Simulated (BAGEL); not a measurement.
# OH− (hydroxide) at HF/6-31G(d) (density fitting with qzvpp-jkfit, spherical functions)

Aim: the vertical ionisation energy of OH− (hydroxide) at HF/6-31G* (density fitting with qzvpp-jkfit, spherical functions), from 2 runs. 

The calculation is run with BAGEL 1.2.2.

## (1) The system as given

OH−: 2 atoms, total charge -1, spin state singlet. SMILES: `[OH-]`. The shape is that of a PBE0-D4/def2-TZVPD optimisation.

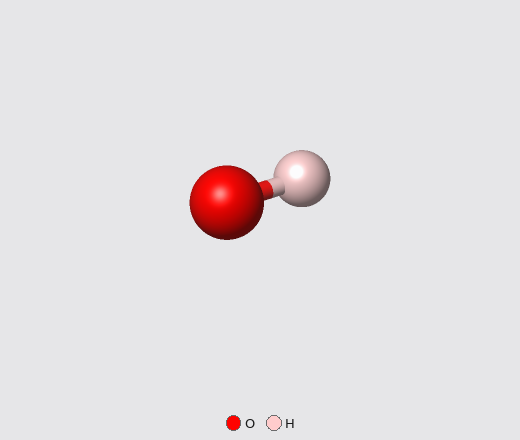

The structure, seen from a chosen angle (oxygen red, hydrogen pink).

## (2) The energy at HF/6-31G(d) (density fitting with qzvpp-jkfit, spherical functions)

Input file hf.json:

```json
{ "bagel" : [

{
  "title" : "molecule",
  "basis" : "6-31gs.json",
  "df_basis" : "qzvpp-jkfit",
  "angstrom" : "true",
  "geometry" : [
    { "atom" : "O", "xyz" : [       0.411800,      -0.131800,       0.212500 ] },
    { "atom" : "H", "xyz" : [      -0.411800,       0.131800,      -0.212500 ] }
  ]
},

{ "title" : "hf", "charge" : -1 },

{ "title" : "print", "file" : "orbitals.molden", "orbitals" : "true" }

]}
```

The basis set 6-31G* is read from a file made from the Basis Set Exchange's data (not shown).

Run with:

```sh
BAGEL_NUM_THREADS=1 BAGEL hf.json > hf.out
```

Standard output:

```text
* using 1 threads per process

  ===============================================================
  ===============================================================

  *** Geometry ***

  { "atom" : "O", "xyz" : [      0.778189,     -0.249066,      0.401567 ] },
  { "atom" : "H", "xyz" : [     -0.778189,      0.249066,     -0.401567 ] },

  Number of auxiliary basis functions:       95

  Since a DF basis is specified, we compute 2- and 3-index integrals:
    o Being stored without compression. Storage requirement is 0.000 GB

  Number of basis functions:       16
  Number of electrons      :        9

    * METHOD: MOLECULE                             0.01

  *** RHF ***

  === Nuclear Repulsion ===
     4.3935670399

      * DIIS with orbital gradients will be used.

  === RHF iteration (6-31gs.json) ===
      0        -75.08317449          0.10121108           0.00
      1        -75.23643784          0.05742027           0.00
      2        -75.32384577          0.00386290           0.00
      3        -75.32425141          0.00058404           0.00
      4        -75.32427002          0.00014325           0.00
      5        -75.32427149          0.00001817           0.00
      6        -75.32427151          0.00000251           0.00
      7        -75.32427151          0.00000036           0.00
      8        -75.32427151          0.00000007           0.00
      9        -75.32427151          0.00000003           0.00
     10        -75.32427151          0.00000000           0.00
    * SCF iteration converged.

    * Permanent dipole moment:
           (    0.485476,    -0.155381,     0.250519) a.u.

    * METHOD: HF                                   0.03

    * METHOD: PRINT                                0.00

  ===============================================================
```

Run time: 0.16 s. Hardware: 1 thread of Arm Neoverse V1, shared host.

## (3) Doublet neutral OH, same level

hf.json, as its differences from that of step 2:

```diff
@@ -13,3 +13,3 @@
 
-{ "title" : "hf", "charge" : -1 },
+{ "title" : "uhf", "nopen" : 1 },
```

The basis set 6-31G* is read from a file made from the Basis Set Exchange's data (not shown).

Run with:

```sh
BAGEL_NUM_THREADS=1 BAGEL hf.json > hf.out
```

Standard output:

```text
* using 1 threads per process

  ===============================================================
  ===============================================================

  *** Geometry ***

  { "atom" : "O", "xyz" : [      0.778189,     -0.249066,      0.401567 ] },
  { "atom" : "H", "xyz" : [     -0.778189,      0.249066,     -0.401567 ] },

  Number of auxiliary basis functions:       95

  Since a DF basis is specified, we compute 2- and 3-index integrals:
    o Being stored without compression. Storage requirement is 0.000 GB

  Number of basis functions:       16
  Number of electrons      :        9

    * METHOD: MOLECULE                             0.01

  *** Open-shell HF ***

  === Nuclear Repulsion ===
     4.3935670399

      * DIIS with orbital gradients will be used.

  === UHF iteration (6-31gs.json) ===
      0        -75.34079118          0.08201290           0.00
      1        -75.37499556          0.02538763           0.00
      2        -75.37989383          0.01265926           0.00
      3        -75.38089809          0.00163806           0.00
      4        -75.38099057          0.00024348           0.00
      5        -75.38100579          0.00004447           0.00
      6        -75.38100946          0.00001195           0.00
      7        -75.38101072          0.00000427           0.00
      8        -75.38101102          0.00000101           0.00
      9        -75.38101105          0.00000035           0.00
     10        -75.38101105          0.00000014           0.00
     11        -75.38101105          0.00000003           0.00
     12        -75.38101105          0.00000000           0.00
    * SCF iteration converged.

    * S^2 (UHF) is 0.7552

    * Permanent dipole moment:
           (    0.635039,    -0.203249,     0.327697) a.u.

    * METHOD: UHF                                  0.03

    * METHOD: PRINT                                0.00

  ===============================================================
```

It took 0.18 s on 1 thread of Arm Neoverse V1, shared host.

## (4) Outcome

At HF/6-31G* (density fitting with qzvpp-jkfit, spherical functions):

```
                                                          quantity         value
                                         singlet OH−: total energy  -75.32427 Eh
                                          singlet OH−: HOMO energy      -0.96 eV
                                          singlet OH−: LUMO energy      15.42 eV
singlet OH−: HOMO–LUMO gap (to an unbound level, set by the basis)      16.38 eV
                                  doublet neutral OH: total energy  -75.38101 Eh
                                 doublet neutral OH: dipole moment        1.89 D
                                          doublet neutral OH: ⟨S²⟩         0.755
               vertical detachment energy (to the doublet neutral)     -1.544 eV
```

**Reading.** The species is unbound against losing an electron at this level, by 1.54 eV (−36 kcal/mol); missing correlation or diffuse functions can give that sign where the real anion is bound.
